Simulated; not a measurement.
# Electronic density of states of glassy 79B₂O₃-21CaO (mol %)

Glassy 79B₂O₃-21CaO (mol %). The cell has 83 atoms. It was melted and quenched with a classical force field, then relaxed with the functional used here. Calculated with the PBE functional (a plane-wave cutoff of 420 eV and the Γ point alone). The curves show what each element contributes.

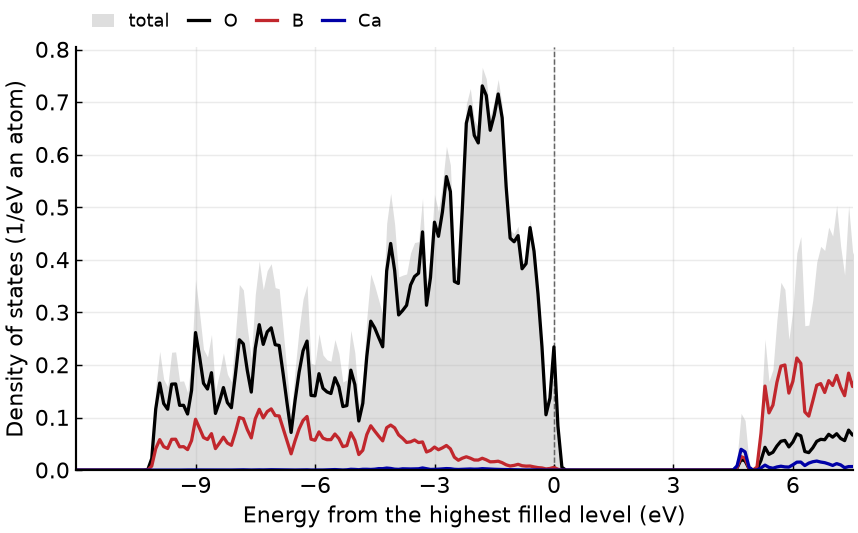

Filled and empty levels are 4.7 eV apart. Only the Γ point was run; other k-points may narrow this a little. The uppermost 1.5 eV of filled states are almost all O p. In the first eV above the gap, B p has the largest share (about 50 %). Above the gap the curves fall short of the total, since atomic orbitals describe the empty states only in part. Gaps from PBE are as a rule too small. This cell is one sample of the disorder; single levels at the edges of the gap, and with them its width, differ from sample to sample.

Run time: 7 s on 4 threads of Intel Xeon Platinum 8488C (Sapphire Rapids), shared host (SCF and DOS, PBE, Ca4B30O49, 83 atoms, k-mesh 1×1×1, cutoff 420 eV).
